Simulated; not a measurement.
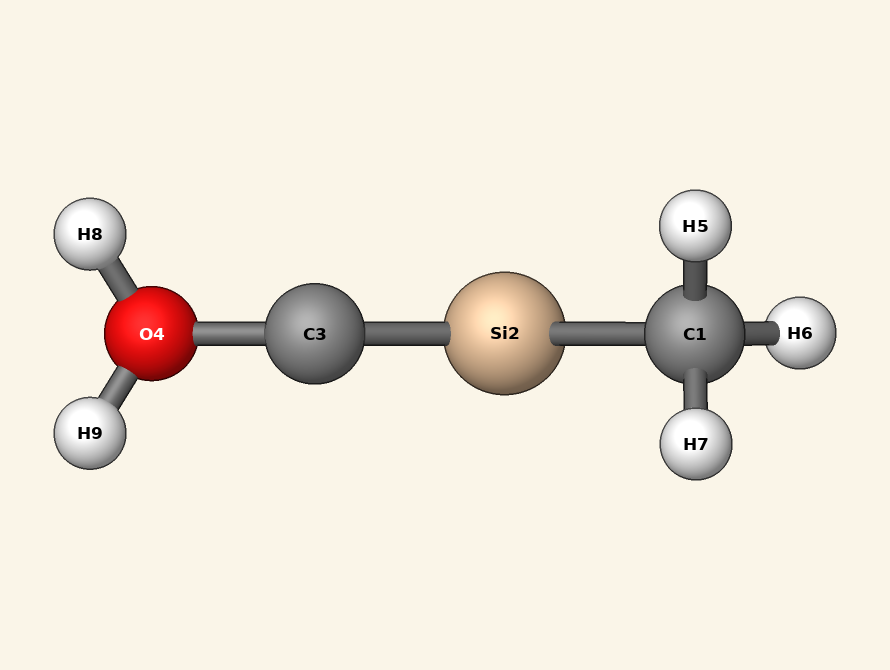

The questions are on Mulliken charges. The species has charge +1 and is a spin singlet. The geometry was computed by an optimisation with PBE0-D4/def2-TZVP. No frequency run is at hand to confirm it as a minimum. Properties computed with RKS PBE0-D4/def2-TZVP.

Give the Mulliken charges atom by atom.

```tsv
atom	value (e)
C1	−0.44
Si2	0.36
C3	−0.18
O4	−0.23
H5	0.20
H6	0.20
H7	0.20
H8	0.44
H9	0.44
```

Mulliken values depend strongly on the basis set and can even reverse the polarity of a bond.

The PBE0-D4/def2-TZVP run behind this (9 atoms in its input) took 2 min on 2 threads of Arm Neoverse V1. The host was shared, so the time is rough. The program was a development build.
